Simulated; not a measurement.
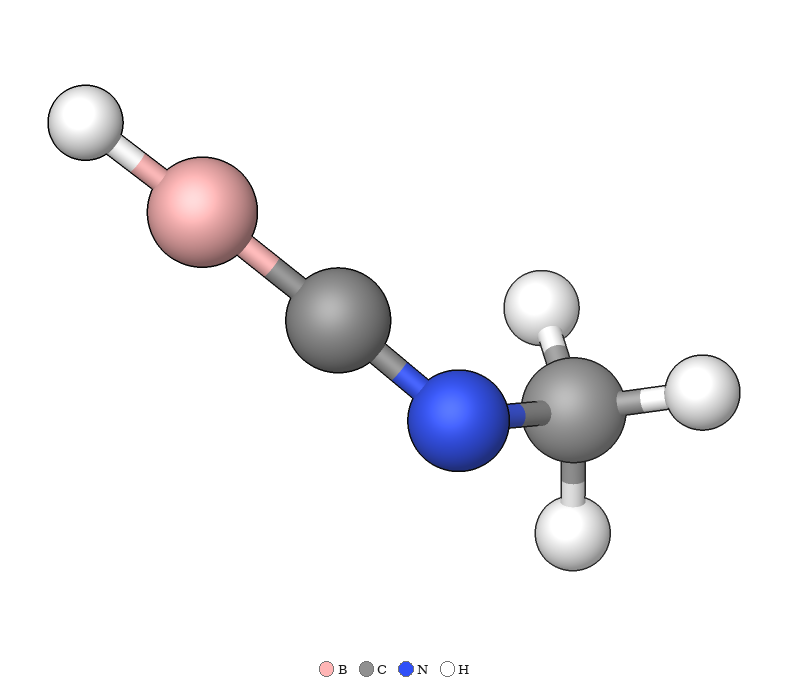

Computed geometry: PBE0-D4/def2-TZVP optimisation. No frequency run is at hand to confirm it as a minimum. Properties computed with RKS r2SCAN-D4/def2-TZVPP.

> Give the dispersion correction at this level.

−2.9 kJ/mol.

Run time: a run of the r2SCAN-D4/def2-TZVPP calculation behind this (8 atoms in its input) took 3.4 s of wall time on 2 threads of Arm Neoverse V1. The host was shared, and the program was a development build.
